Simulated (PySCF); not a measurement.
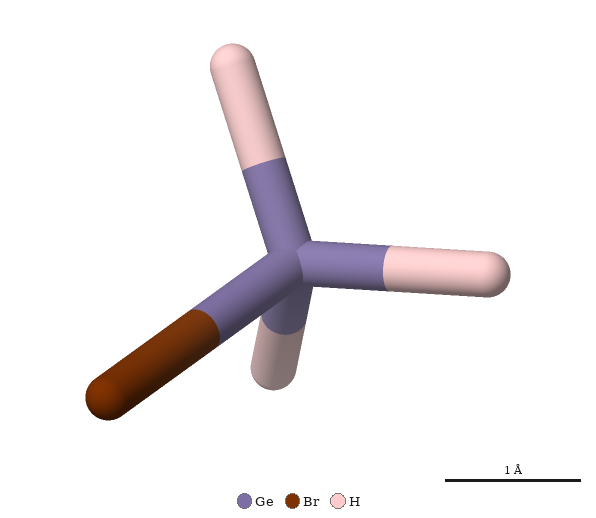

Stick drawing of a structure. Every bond is drawn as one stick, whatever its order.

The geometry was computed by an optimisation with PBE0-D4/def2-TZVP. No frequency run is at hand to confirm it as a minimum.

Q: Which formula does it have?

A: BrGeH₃, 5 atoms: 1 bromine, 1 germanium and 3 hydrogen.

Q: How many bonds of each kind are drawn?

A: 3 Ge–H, 1 Br–Ge. Sticks follow a distance rule.

The PBE0-D4/def2-TZVP relaxation behind this (5 atoms in its input) needed 9.6 s (wall time) on 4 threads of Arm Neoverse V2. The host was shared with other jobs.
